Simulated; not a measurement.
```xyz
8

H    -2.1352   -0.8849   -1.7391
O     0.4343   -0.5650   -1.6763
C    -0.1561   -0.2654   -0.6740
Si    0.7699    0.4102    0.8754
S    -1.9272   -0.4054   -0.4983
H     1.7378   -0.6312    1.2930
H     1.4758    1.6442    0.4574
H    -0.1992    0.6975    1.9619
```

The product side of a reaction path; geometry: PBE0-D4/def2-TZVP.

The calculation used RKS PBE0-D4/def2-TZVPP.

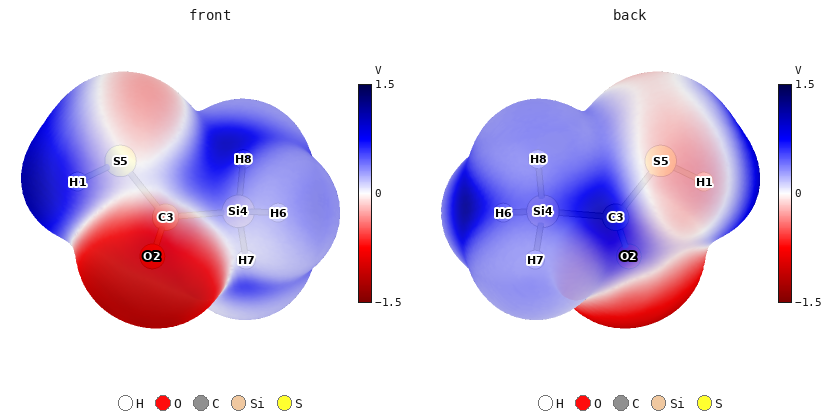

CH$_{4}$OSSi. The molecular electrostatic potential painted on the density surface at 0.001 e/bohr³, seen from the front and from behind; red is negative and blue positive.

### Where is the surface potential most negative and most positive?

The most negative region (about −1.2 V, or −28 kcal/mol for a unit charge) lies over O2, the most positive (about +1.1 V, or +25 kcal/mol for a unit charge) over H1 and Si4. O2 is a likely acceptor of a hydrogen bond.

A run of the PBE0-D4/def2-TZVPP calculation behind this (8 atoms in its input) took 3 s of wall time on 4 threads of Arm Neoverse N1. The host was shared, so the time is rough. The program was a development build.
